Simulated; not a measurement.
**Shell filling in a parabolic well with ω = 0.603 hartree*, with a point charge of +1 at the centre, N = 1 to 12**

Aim: add electrons one at a time to a parabolic well with ω = 0.603 hartree*, with a point charge of +1 at the centre, try the lowest free levels for each, keep the configuration of least energy, and see where shells close.

Program: a radial solver, version 2. Model: non-relativistic spin-polarised Kohn-Sham, LDA (Slater exchange, Perdew-Wang correlation), spherically averaged shells. All values are calculated.

### Step 1. What is given

```
well                     : a parabolic well with ω = 0.603 hartree*, with a point charge of +1 at the centre
functional               : LDA (Slater exchange, Perdew-Wang correlation)
levels                   : named by radial order: 1s, 1p, 1d, 2s, 1f and so on
units                    : effective atomic units, hartree* and bohr*
configuration carried in : none
```

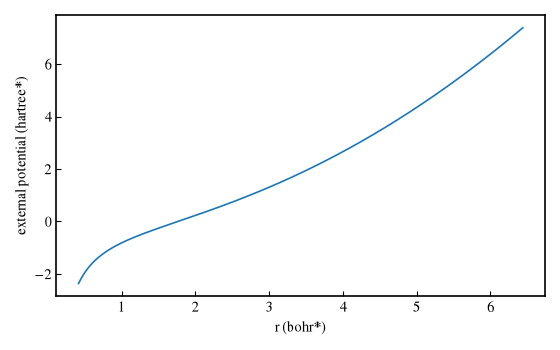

The external potential that the electrons feel.

### Step 2. N = 1

Trying: add 1s up. Settings:

```ini
kind = parabolic
xc = PW
omega = 0.603  # hartree
z = 1  # e
electrons = 1
background = 0  # e
configuration = 1s(up 1, down 0)
```

Run with:

```bash
python run_model.py task.json out
```

task.json names the series; the program runs every candidate in turn, and a move starts from the lowest state found so far. In the records, mag is the spin moment and err the last SCF error; their hartree and bohr are effective units.

Results of the run (chosen fields of its result record, rounded):

```text
status: converged
energy_total [hartree]: -0.137267591
energy_kinetic [hartree]: 0.8864097
energy_external [hartree]: -1.061342
energy_hartree [hartree]: 0.4314825
energy_xc [hartree]: -0.3938181
energy_background [hartree]: 0.0
orbitals [level, occupation, hartree, mean radius in bohr]:
  - ["1s up", 1, 0.167968, 1.0594]
r2_mean [bohr^2]: 1.401175
mag [bohr magneton]: 1
err: 9e-10
```

Kept: 1s(up 1, down 0).

### Step 3. 2 electrons

Trying: add 1s down. Settings:

```ini
kind = parabolic
xc = PW
omega = 0.603  # hartree
z = 1  # e
electrons = 2
background = 0  # e
configuration = 1s2
```

Results of the run (chosen fields of its result record, rounded):

```text
status: converged
energy_total [hartree]: 0.482752057
energy_kinetic [hartree]: 1.392065
energy_external [hartree]: -1.682864
energy_hartree [hartree]: 1.525482
energy_xc [hartree]: -0.7519314
energy_background [hartree]: 0.0
orbitals [level, occupation, hartree, mean radius in bohr]:
  - ["1s up", 1, 0.888574, 1.19555]
  - ["1s down", 1, 0.888574, 1.19555]
r2_mean [bohr^2]: 1.772499
mag [bohr magneton]: 0
err: 5.3e-10
alpha [bohr^3]: 2.319675
```

Trying: add 1p up. Changed: configuration = 1s(up 1, down 0) 1p(up 1, down 0).

Result:

```text
status: converged
energy_total [hartree]: 1.24343688
energy_kinetic [hartree]: 1.631419
energy_external [hartree]: -0.9044387
energy_hartree [hartree]: 1.225411
energy_xc [hartree]: -0.7089539
energy_background [hartree]: 0.0
orbitals [level, occupation, hartree, mean radius in bohr]:
  - ["1s up", 1, 0.663656, 1.12295]
  - ["1p up", 1, 1.57836, 1.83347]
r2_mean [bohr^2]: 2.66158
mag [bohr magneton]: 2
err: 1.2e-09
```

| candidate | configuration | above the lowest (hartree*) |
| --- | --- | --- |
| add 1s down | 1s2 | lowest |
| add 1p up | 1s(up 1, down 0) 1p(up 1, down 0) | 0.761 |

Lowest: 1s2.

From the same record, its empty bound levels (hartree) and its density (bohr, e/bohr³):

```text
empty: [["1p up", 1.7092], ["1d up", 2.3407], ["2s up", 2.1256], ["1p down", 1.7092], ["1d down", 2.3407], ["2s down", 2.1256]]
r: [0.05325, 0.1871, 0.3209, 0.4547, 0.5885, 0.7223, 0.8562, 0.99, 1.124, 1.258, 1.391, 1.525, 1.659, 1.793, 1.927, 2.061, 2.194, 2.328, 2.462, 2.596]
n: [0.7399, 0.5659, 0.4331, 0.3316, 0.2537, 0.1937, 0.1473, 0.1113, 0.08344, 0.06194, 0.04557, 0.03302, 0.02359, 0.0166, 0.0115, 0.007829, 0.005256, 0.003455, 0.00223, 0.001412]
```

### Step 4. Electron number 3

Trying: add 1p up. Settings:

```ini
kind = parabolic
xc = PW
omega = 0.603  # hartree
z = 1  # e
electrons = 3
background = 0  # e
configuration = 1s2 1p(up 1, down 0)
```

Results of the run (chosen fields of its result record, rounded):

```text
status: converged
energy_total [hartree]: 2.3716972
energy_kinetic [hartree]: 2.006585
energy_external [hartree]: -1.322012
energy_hartree [hartree]: 2.741242
energy_xc [hartree]: -1.054117
energy_background [hartree]: 0.0
orbitals [level, occupation, hartree, mean radius in bohr]:
  - ["1s up", 1, 1.33586, 1.26204]
  - ["1p up", 1, 2.07506, 1.96489]
  - ["1s down", 1, 1.37724, 1.24423]
r2_mean [bohr^2]: 2.724586
mag [bohr magneton]: 1
err: 4.1e-10
```

Trying: add 2s up. Changed: configuration = 1s2 2s(up 1, down 0).

Result:

```text
status: converged
energy_total [hartree]: 2.7587511
energy_kinetic [hartree]: 2.374317
energy_external [hartree]: -1.270606
energy_hartree [hartree]: 2.712241
energy_xc [hartree]: -1.057202
energy_background [hartree]: 0.0
orbitals [level, occupation, hartree, mean radius in bohr]:
  - ["1s up", 1, 1.32775, 1.26124]
  - ["2s up", 1, 2.44195, 2.12813]
  - ["1s down", 1, 1.37488, 1.27969]
r2_mean [bohr^2]: 3.184763
mag [bohr magneton]: 1
err: 4.5e-11
```

| candidate | configuration | above the lowest (hartree*) |
| --- | --- | --- |
| add 1p up | 1s2 1p(up 1, down 0) | lowest |
| add 2s up | 1s2 2s(up 1, down 0) | 0.387 |

Lowest: 1s2 1p(up 1, down 0).

### Step 5. Electron number 4

Trying: add 1p up. Settings:

```ini
kind = parabolic
xc = PW
omega = 0.603  # hartree
z = 1  # e
electrons = 4
background = 0  # e
configuration = 1s2 1p(up 2, down 0)
```

Results of the run (chosen fields of its result record, rounded):

```text
status: converged
energy_total [hartree]: 4.63597959
energy_kinetic [hartree]: 2.55367
energy_external [hartree]: -0.8364444
energy_hartree [hartree]: 4.32063
energy_xc [hartree]: -1.401876
energy_background [hartree]: 0.0
orbitals [level, occupation, hartree, mean radius in bohr]:
  - ["1s up", 1, 1.77372, 1.3179]
  - ["1p up", 2, 2.45312, 2.03386]
  - ["1s down", 1, 1.84243, 1.28962]
r2_mean [bohr^2]: 3.340991
mag [bohr magneton]: 2
err: 2e-10
```

Trying: add 1p down. Changed: configuration = 1s2 1p(up 1, down 1).

Result:

```text
status: converged
energy_total [hartree]: 4.6790902
energy_kinetic [hartree]: 2.53971
energy_external [hartree]: -0.8156724
energy_hartree [hartree]: 4.310171
energy_xc [hartree]: -1.355118
energy_background [hartree]: 0.0
orbitals [level, occupation, hartree, mean radius in bohr]:
  - ["1s up", 1, 1.80009, 1.30656]
  - ["1p up", 1, 2.4871, 2.03961]
  - ["1s down", 1, 1.80009, 1.30656]
  - ["1p down", 1, 2.4871, 2.03961]
r2_mean [bohr^2]: 3.359523
mag [bohr magneton]: 0
err: 1.2e-10
```

Trying: add 2s up. Changed: configuration = 1s2 1p(up 1, down 0) 2s(up 1, down 0).

Result:

```text
status: converged
energy_total [hartree]: 5.00912983
energy_kinetic [hartree]: 2.921245
energy_external [hartree]: -0.7952492
energy_hartree [hartree]: 4.274854
energy_xc [hartree]: -1.39172
energy_background [hartree]: 0.0
orbitals [level, occupation, hartree, mean radius in bohr]:
  - ["1s up", 1, 1.76328, 1.32111]
  - ["1p up", 1, 2.43784, 2.04578]
  - ["2s up", 1, 2.80757, 2.15569]
  - ["1s down", 1, 1.84429, 1.33186]
r2_mean [bohr^2]: 3.680276
mag [bohr magneton]: 2
err: 2.1e-10
```

Trying: move 1p up to 1p down: the same state as a run above.

| candidate | configuration | above the lowest (hartree*) |
| --- | --- | --- |
| add 1p up | 1s2 1p(up 2, down 0) | lowest |
| add 1p down | 1s2 1p(up 1, down 1) | 0.0431 |
| add 2s up | 1s2 1p(up 1, down 0) 2s(up 1, down 0) | 0.373 |
| move 1p up to 1p down | 1s2 1p(up 1, down 1) | 0.0431 |

Kept: 1s2 1p(up 2, down 0).

From the same record, its empty bound levels (hartree) and its density (bohr, e/bohr³):

```text
empty: [["1d up", 2.9999], ["2s up", 2.8307], ["1f up", 3.5495], ["1p down", 2.5418], ["1d down", 3.081], ["2s down", 2.8899], ["1f down", 3.6178]]
r: [0.07311, 0.2568, 0.4406, 0.6243, 0.808, 0.9917, 1.175, 1.359, 1.543, 1.727, 1.91, 2.094, 2.278, 2.461, 2.645, 2.829, 3.013, 3.196, 3.38, 3.564]
n: [0.5957, 0.4182, 0.3002, 0.2216, 0.1684, 0.1312, 0.1042, 0.08337, 0.06654, 0.05242, 0.04045, 0.03029, 0.02191, 0.01528, 0.01021, 0.006541, 0.004009, 0.002358, 0.001322, 0.0007089]
```

### Step 6. N = 5

Trying: add 1p up. Settings:

```ini
kind = parabolic
xc = PW
omega = 0.603  # hartree
z = 1  # e
electrons = 5
background = 0  # e
configuration = 1s2 1p(up 3, down 0)
```

Results of the run (chosen fields of its result record, rounded):

```text
status: converged
energy_total [hartree]: 7.2758228
energy_kinetic [hartree]: 3.040171
energy_external [hartree]: -0.2217351
energy_hartree [hartree]: 6.230907
energy_xc [hartree]: -1.77352
energy_background [hartree]: 0.0
orbitals [level, occupation, hartree, mean radius in bohr]:
  - ["1s up", 1, 2.19529, 1.36969]
  - ["1p up", 3, 2.82512, 2.10003]
  - ["1s down", 1, 2.28423, 1.3329]
r2_mean [bohr^2]: 3.826067
mag [bohr magneton]: 3
err: 4.8e-10
```

Trying: add 1p down. Changed: configuration = 1s2 1p(up 2, down 1).

Result:

```text
status: converged
energy_total [hartree]: 7.34764072
energy_kinetic [hartree]: 3.019674
energy_external [hartree]: -0.1882647
energy_hartree [hartree]: 6.212281
energy_xc [hartree]: -1.696049
energy_background [hartree]: 0.0
orbitals [level, occupation, hartree, mean radius in bohr]:
  - ["1s up", 1, 2.21406, 1.36015]
  - ["1p up", 2, 2.84951, 2.10478]
  - ["1s down", 1, 2.24262, 1.34944]
  - ["1p down", 1, 2.88426, 2.11156]
r2_mean [bohr^2]: 3.851562
mag [bohr magneton]: 1
err: 8.5e-10
```

Trying: add 2s up. Changed: configuration = 1s2 1p(up 2, down 0) 2s(up 1, down 0).

Result:

```text
status: converged
energy_total [hartree]: 7.63329259
energy_kinetic [hartree]: 3.406109
energy_external [hartree]: -0.1903176
energy_hartree [hartree]: 6.172699
energy_xc [hartree]: -1.755198
energy_background [hartree]: 0.0
orbitals [level, occupation, hartree, mean radius in bohr]:
  - ["1s up", 1, 2.18547, 1.37616]
  - ["1p up", 2, 2.8093, 2.10871]
  - ["2s up", 1, 3.16602, 2.18739]
  - ["1s down", 1, 2.29021, 1.38219]
r2_mean [bohr^2]: 4.091418
mag [bohr magneton]: 3
err: 6.3e-10
```

Trying: move 1p up to 1p down: the same state as a run above.

| candidate | configuration | above the lowest (hartree*) |
| --- | --- | --- |
| add 1p up | 1s2 1p(up 3, down 0) | lowest |
| add 1p down | 1s2 1p(up 2, down 1) | 0.0718 |
| add 2s up | 1s2 1p(up 2, down 0) 2s(up 1, down 0) | 0.357 |
| move 1p up to 1p down | 1s2 1p(up 2, down 1) | 0.0718 |

Lowest: 1s2 1p(up 3, down 0).

### Step 7. Electron number 6

Trying: add 1p down. Settings:

```ini
kind = parabolic
xc = PW
omega = 0.603  # hartree
z = 1  # e
electrons = 6
background = 0  # e
configuration = 1s2 1p(up 3, down 1)
```

Results of the run (chosen fields of its result record, rounded):

```text
status: converged
energy_total [hartree]: 10.376139
energy_kinetic [hartree]: 3.451682
energy_external [hartree]: 0.5631129
energy_hartree [hartree]: 8.421065
energy_xc [hartree]: -2.059721
energy_background [hartree]: 0.0
orbitals [level, occupation, hartree, mean radius in bohr]:
  - ["1s up", 1, 2.61408, 1.40998]
  - ["1p up", 3, 3.20622, 2.1678]
  - ["1s down", 1, 2.66456, 1.39055]
  - ["1p down", 1, 3.26649, 2.18126]
r2_mean [bohr^2]: 4.274216
mag [bohr magneton]: 2
err: 1.5e-09
```

Trying: add 2s up. Changed: configuration = 1s2 1p(up 3, down 0) 2s(up 1, down 0).

Result:

```text
status: converged
energy_total [hartree]: 10.6248432
energy_kinetic [hartree]: 3.838708
energy_external [hartree]: 0.5428564
energy_hartree [hartree]: 8.37926
energy_xc [hartree]: -2.135982
energy_background [hartree]: 0.0
orbitals [level, occupation, hartree, mean radius in bohr]:
  - ["1s up", 1, 2.59179, 1.42837]
  - ["1p up", 3, 3.1722, 2.1711]
  - ["2s up", 1, 3.51495, 2.21948]
  - ["1s down", 1, 2.71443, 1.43083]
r2_mean [bohr^2]: 4.461595
mag [bohr magneton]: 4
err: 2e-09
```

Trying: add 2s down. Changed: configuration = 1s2 1p(up 3, down 0) 2s(up 0, down 1).

Result:

```text
status: converged
energy_total [hartree]: 10.6841654
energy_kinetic [hartree]: 3.823022
energy_external [hartree]: 0.5758312
energy_hartree [hartree]: 8.359347
energy_xc [hartree]: -2.074035
energy_background [hartree]: 0.0
orbitals [level, occupation, hartree, mean radius in bohr]:
  - ["1s up", 1, 2.62167, 1.46192]
  - ["1p up", 3, 3.18426, 2.16639]
  - ["1s down", 1, 2.66468, 1.39519]
  - ["2s down", 1, 3.56396, 2.26195]
r2_mean [bohr^2]: 4.479759
mag [bohr magneton]: 2
err: 7e-10
```

Trying: move 1p up to 1p down. Changed: configuration = 1s2 1p(up 2, down 2).

Result:

```text
status: converged
energy_total [hartree]: 10.405927
energy_kinetic [hartree]: 3.444272
energy_external [hartree]: 0.576407
energy_hartree [hartree]: 8.412975
energy_xc [hartree]: -2.027727
energy_background [hartree]: 0.0
orbitals [level, occupation, hartree, mean radius in bohr]:
  - ["1s up", 1, 2.63534, 1.40113]
  - ["1p up", 2, 3.23196, 2.17357]
  - ["1s down", 1, 2.63534, 1.40113]
  - ["1p down", 2, 3.23196, 2.17357]
r2_mean [bohr^2]: 4.283216
mag [bohr magneton]: 0
err: 4.2e-10
```

| candidate | configuration | above the lowest (hartree*) |
| --- | --- | --- |
| add 1p down | 1s2 1p(up 3, down 1) | lowest |
| add 2s up | 1s2 1p(up 3, down 0) 2s(up 1, down 0) | 0.249 |
| add 2s down | 1s2 1p(up 3, down 0) 2s(up 0, down 1) | 0.308 |
| move 1p up to 1p down | 1s2 1p(up 2, down 2) | 0.0298 |

Kept: 1s2 1p(up 3, down 1).

From the same record, its empty bound levels (hartree) and its density (bohr, e/bohr³):

```text
empty: [["1d up", 3.6889], ["2s up", 3.5402], ["1f up", 4.1858], ["1d down", 3.7429], ["2s down", 3.5797], ["1f down", 4.2312]]
r: [0.0827, 0.2905, 0.4983, 0.7061, 0.9139, 1.122, 1.33, 1.537, 1.745, 1.953, 2.161, 2.369, 2.576, 2.784, 2.992, 3.2, 3.408, 3.615, 3.823, 4.031]
n: [0.5072, 0.3449, 0.2461, 0.186, 0.1485, 0.1236, 0.1052, 0.08959, 0.07501, 0.06094, 0.04758, 0.03545, 0.02513, 0.01684, 0.01065, 0.00636, 0.00358, 0.001904, 0.0009526, 0.0004491]
```

### Step 8. 7 electrons

Trying: add 1p down. Settings:

```ini
kind = parabolic
xc = PW
omega = 0.603  # hartree
z = 1  # e
electrons = 7
background = 0  # e
configuration = 1s2 1p(up 3, down 2)
```

Results of the run (chosen fields of its result record, rounded):

```text
status: converged
energy_total [hartree]: 13.8099066
energy_kinetic [hartree]: 3.830871
energy_external [hartree]: 1.460103
energy_hartree [hartree]: 10.90066
energy_xc [hartree]: -2.381727
energy_background [hartree]: 0.0
orbitals [level, occupation, hartree, mean radius in bohr]:
  - ["1s up", 1, 3.01632, 1.44902]
  - ["1p up", 3, 3.57491, 2.23373]
  - ["1s down", 1, 3.03856, 1.4406]
  - ["1p down", 2, 3.6008, 2.24042]
r2_mean [bohr^2]: 4.671275
mag [bohr magneton]: 1
err: 1e-10
```

Trying: add 2s up. Changed: configuration = 1s2 1p(up 3, down 1) 2s(up 1, down 0).

Result:

```text
status: converged
energy_total [hartree]: 14.0765025
energy_kinetic [hartree]: 4.20527
energy_external [hartree]: 1.448735
energy_hartree [hartree]: 10.84199
energy_xc [hartree]: -2.419497
energy_background [hartree]: 0.0
orbitals [level, occupation, hartree, mean radius in bohr]:
  - ["1s up", 1, 2.99408, 1.46861]
  - ["1p up", 3, 3.54134, 2.23649]
  - ["2s up", 1, 3.8618, 2.25877]
  - ["1s down", 1, 3.07908, 1.49224]
  - ["1p down", 1, 3.61328, 2.24747]
r2_mean [bohr^2]: 4.835793
mag [bohr magneton]: 3
err: 2e-09
```

Trying: add 2s down. Changed: configuration = 1s2 1p(up 3, down 1) 2s(up 0, down 1).

Result:

```text
status: converged
energy_total [hartree]: 14.1101101
energy_kinetic [hartree]: 4.19798
energy_external [hartree]: 1.466436
energy_hartree [hartree]: 10.83051
energy_xc [hartree]: -2.384817
energy_background [hartree]: 0.0
orbitals [level, occupation, hartree, mean radius in bohr]:
  - ["1s up", 1, 3.02646, 1.50814]
  - ["1p up", 3, 3.55441, 2.23252]
  - ["1s down", 1, 3.03658, 1.44927]
  - ["1p down", 1, 3.59175, 2.25329]
  - ["2s down", 1, 3.89066, 2.28296]
r2_mean [bohr^2]: 4.844852
mag [bohr magneton]: 1
err: 1.3e-09
```

| candidate | configuration | above the lowest (hartree*) |
| --- | --- | --- |
| add 1p down | 1s2 1p(up 3, down 2) | lowest |
| add 2s up | 1s2 1p(up 3, down 1) 2s(up 1, down 0) | 0.267 |
| add 2s down | 1s2 1p(up 3, down 1) 2s(up 0, down 1) | 0.300 |

The series goes on from 1s2 1p(up 3, down 2).

### Step 9. Electron number 8

Trying: add 1p down. Settings:

```ini
kind = parabolic
xc = PW
omega = 0.603  # hartree
z = 1  # e
electrons = 8
background = 0  # e
configuration = 1s2 1p6
```

Results of the run (chosen fields of its result record, rounded):

```text
status: converged
energy_total [hartree]: 17.5764286
energy_kinetic [hartree]: 4.179858
energy_external [hartree]: 2.471508
energy_hartree [hartree]: 13.65108
energy_xc [hartree]: -2.726014
energy_background [hartree]: 0.0
orbitals [level, occupation, hartree, mean radius in bohr]:
  - ["1s up", 1, 3.40273, 1.48673]
  - ["1p up", 3, 3.93134, 2.29795]
  - ["1s down", 1, 3.40273, 1.48673]
  - ["1p down", 3, 3.93134, 2.29795]
r2_mean [bohr^2]: 5.037525
mag [bohr magneton]: 0
err: 1.3e-10
alpha [bohr^3]: 21.19414
```

Trying: add 2s up. Changed: configuration = 1s2 1p(up 3, down 2) 2s(up 1, down 0).

Result:

```text
status: converged
energy_total [hartree]: 17.8521812
energy_kinetic [hartree]: 4.545063
energy_external [hartree]: 2.463972
energy_hartree [hartree]: 13.57982
energy_xc [hartree]: -2.736672
energy_background [hartree]: 0.0
orbitals [level, occupation, hartree, mean radius in bohr]:
  - ["1s up", 1, 3.38147, 1.50767]
  - ["1p up", 3, 3.89905, 2.30036]
  - ["2s up", 1, 4.19943, 2.29676]
  - ["1s down", 1, 3.43847, 1.54641]
  - ["1p down", 2, 3.93781, 2.30443]
r2_mean [bohr^2]: 5.18285
mag [bohr magneton]: 2
err: 1.6e-10
```

Trying: add 2s down. Changed: configuration = 1s2 1p(up 3, down 2) 2s(up 0, down 1).

Result:

```text
status: converged
energy_total [hartree]: 17.8670033
energy_kinetic [hartree]: 4.542347
energy_external [hartree]: 2.471558
energy_hartree [hartree]: 13.57459
energy_xc [hartree]: -2.721487
energy_background [hartree]: 0.0
orbitals [level, occupation, hartree, mean radius in bohr]:
  - ["1s up", 1, 3.41528, 1.55314]
  - ["1p up", 3, 3.91238, 2.2972]
  - ["1s down", 1, 3.40047, 1.49877]
  - ["1p down", 2, 3.92132, 2.30805]
  - ["2s down", 1, 4.21244, 2.30761]
r2_mean [bohr^2]: 5.186435
mag [bohr magneton]: 0
err: 1.3e-10
```

| candidate | configuration | above the lowest (hartree*) |
| --- | --- | --- |
| add 1p down | 1s2 1p6 | lowest |
| add 2s up | 1s2 1p(up 3, down 2) 2s(up 1, down 0) | 0.276 |
| add 2s down | 1s2 1p(up 3, down 2) 2s(up 0, down 1) | 0.291 |

Kept: 1s2 1p6.

From the same record, its empty bound levels (hartree) and its density (bohr, e/bohr³):

```text
empty: [["1d up", 4.3618], ["2s up", 4.2226], ["1f up", 4.8131], ["1d down", 4.3618], ["2s down", 4.2226], ["1f down", 4.8131]]
r: [0.08978, 0.3154, 0.541, 0.7666, 0.9922, 1.218, 1.443, 1.669, 1.895, 2.12, 2.346, 2.571, 2.797, 3.023, 3.248, 3.474, 3.699, 3.925, 4.15, 4.376]
n: [0.4467, 0.2975, 0.213, 0.1656, 0.1386, 0.1215, 0.1083, 0.09578, 0.08237, 0.06804, 0.05339, 0.0396, 0.02755, 0.01794, 0.01094, 0.0062, 0.003286, 0.001617, 0.000744, 0.000318]
```

### Step 10. 9 electrons

Trying: add 2s up. Settings:

```ini
kind = parabolic
xc = PW
omega = 0.603  # hartree
z = 1  # e
electrons = 9
background = 0  # e
configuration = 1s2 1p6 2s(up 1, down 0)
```

Results of the run (chosen fields of its result record, rounded):

```text
status: converged
energy_total [hartree]: 21.9509533
energy_kinetic [hartree]: 4.859923
energy_external [hartree]: 3.590444
energy_hartree [hartree]: 16.57619
energy_xc [hartree]: -3.075601
energy_background [hartree]: 0.0
orbitals [level, occupation, hartree, mean radius in bohr]:
  - ["1s up", 1, 3.75457, 1.54537]
  - ["1p up", 3, 4.24555, 2.36259]
  - ["2s up", 1, 4.52773, 2.33318]
  - ["1s down", 1, 3.78934, 1.5968]
  - ["1p down", 3, 4.25892, 2.36019]
r2_mean [bohr^2]: 5.512689
mag [bohr magneton]: 1
err: 2.8e-10
```

Trying: add 1d up. Changed: configuration = 1s2 1p6 1d(up 1, down 0).

Result:

```text
status: converged
energy_total [hartree]: 22.0825523
energy_kinetic [hartree]: 4.814881
energy_external [hartree]: 3.873608
energy_hartree [hartree]: 16.44305
energy_xc [hartree]: -3.048983
energy_background [hartree]: 0.0
orbitals [level, occupation, hartree, mean radius in bohr]:
  - ["1s up", 1, 3.72871, 1.51442]
  - ["1p up", 3, 4.23681, 2.34507]
  - ["1d up", 1, 4.65035, 2.74176]
  - ["1s down", 1, 3.7373, 1.49706]
  - ["1p down", 3, 4.25523, 2.33774]
r2_mean [bohr^2]: 5.530366
mag [bohr magneton]: 1
err: 2.5e-10
```

Trying: move 2s up to 1d up: the same state as a run above.

| candidate | configuration | above the lowest (hartree*) |
| --- | --- | --- |
| add 2s up | 1s2 1p6 2s(up 1, down 0) | lowest |
| add 1d up | 1s2 1p6 1d(up 1, down 0) | 0.132 |
| move 2s up to 1d up | 1s2 1p6 1d(up 1, down 0) | 0.132 |

The series goes on from 1s2 1p6 2s(up 1, down 0).

[end of part 1 of 2]
